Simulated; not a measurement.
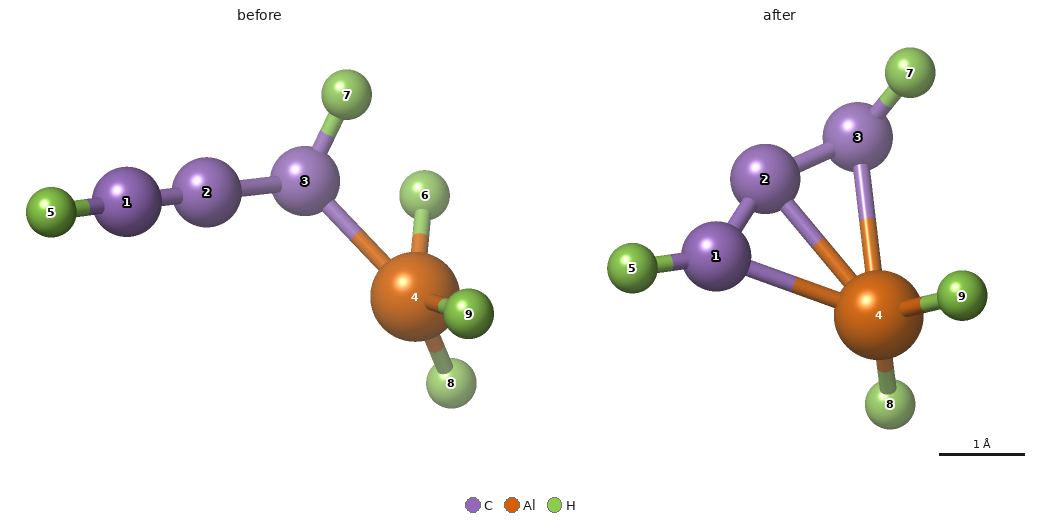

The structure of C$_{3}$H$_{5}$Al before (left) and after (right) a relaxation, at one scale.

The picture is a ball-and-stick view, seen from a free direction.

The run was meant to prepare an end point of a later path (hydrogen shift) calculation, from a guessed geometry; whether the relaxed structure still is that end point isn't judged here.

The calculation used UKS PBE/cc-pVDZ. (collinear spin; force threshold 0.02 eV/Å; at most 50 steps)

**Describe what moved and what it gained.**

H6 moves most after the best rigid fit: 1.29 Å. Largest moves by element: H 1.29 Å, C 1.07 Å, Al 0.93 Å. Among the contacts that change: C1–Al4 3.786 → 2.079 Å, Al4–H6 1.540 → 2.961 Å, C2–Al4 2.819 → 2.143 Å, C3–H6 1.566 → 1.102 Å. New bonds form, among them: C1–Al4 (3.79 → 2.08 Å), C3–H6 (1.57 → 1.10 Å). Bonds break, among them: Al4–H6 (1.54 → 2.96 Å). Among the angles between lasting bonds that change: C2–C3–Al4 113.0° → 63.5°, C2–C1–H5 177.3° → 135.5°, C1–C2–C3 178.5° → 151.1°. Over 27 geometry steps the energy falls by 133.4 kcal/mol. Largest force component: 8.3 eV/Å at the start, 0.013 eV/Å at the end. The run took 31 s on 2 threads of Intel(R) Xeon(R) 6975P-C (Granite Rapids) (shared host), peak memory 0.23 GiB.
